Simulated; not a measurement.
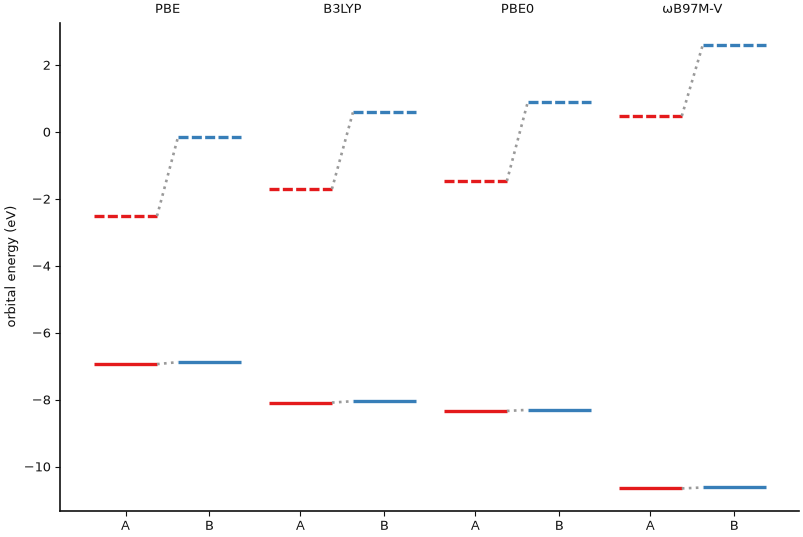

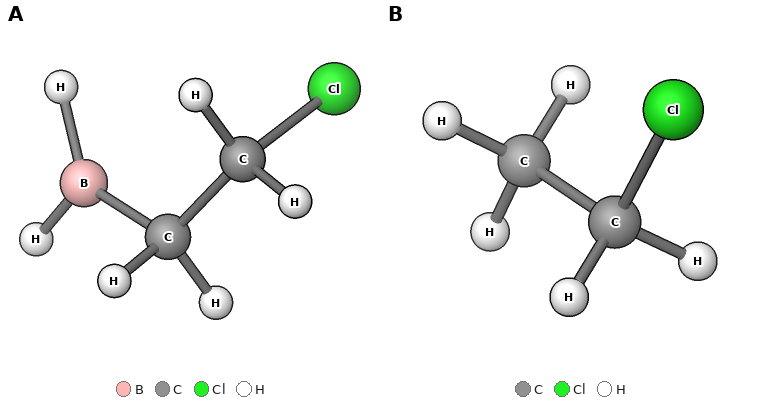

One change: A, C₂H₆BCl (SMILES BCCCl), becomes B, C₂H₅Cl (SMILES CCCl). BH₂ on C is replaced by H. HOMO (solid) and LUMO (dashed) computed in def2-TZVPP at PBE0-D4/def2-TZVP geometries, both minima by their frequencies, gas phase. Empty levels above zero depend strongly on the basis.

### What does the change do to HOMO and LUMO?

PBE: the HOMO rises by 0.06 eV, the LUMO rises by 2.36 eV, and the separation goes from 4.42 to 6.72 eV. B3LYP: the HOMO rises by 0.04 eV, the LUMO rises by 2.29 eV, and the separation goes from 6.38 to 8.63 eV. PBE0: the HOMO rises by 0.03 eV, the LUMO rises by 2.37 eV, and the separation goes from 6.87 to 9.21 eV. ωB97M-V: the HOMO rises by 0.03 eV, the LUMO rises by 2.13 eV, and the separation goes from 11.13 to 13.23 eV.

### Do the functionals agree on the effect?

They agree on the direction for both levels; the HOMO shift lies between 0.03 and 0.06 eV and the LUMO shift between 2.13 and 2.37 eV, while the separations themselves differ by up to 6.7 eV between functionals.

Caveats: one conformer of each flexible molecule.
